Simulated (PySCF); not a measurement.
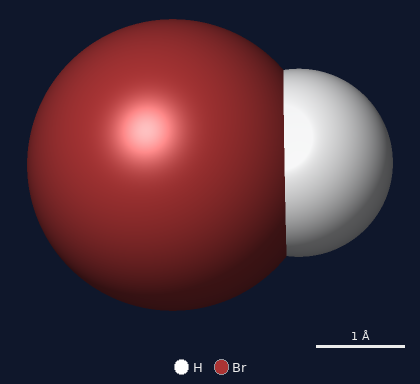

A diatomic species, drawn at its PBE/STO-3G bond length. The species is neutral and a spin singlet. Program: PySCF 2.14.0; non-relativistic.

Give the equilibrium distance, the harmonic wavenumber and the dissociation energy to ground-configuration atoms with HF/STO-3G; HSE06/STO-3G; PBE/STO-3G; SCS-MP2/STO-3G.

The species is HBr.

```tsv
level	r_e (Å)	ω_e (cm⁻¹)	D_e (eV)
HF/STO-3G	1.412	3120	3.40
HSE06/STO-3G	1.434	2888	4.58
PBE/STO-3G	1.446	2773	4.73
SCS-MP2/STO-3G	1.431	2939	3.84
```
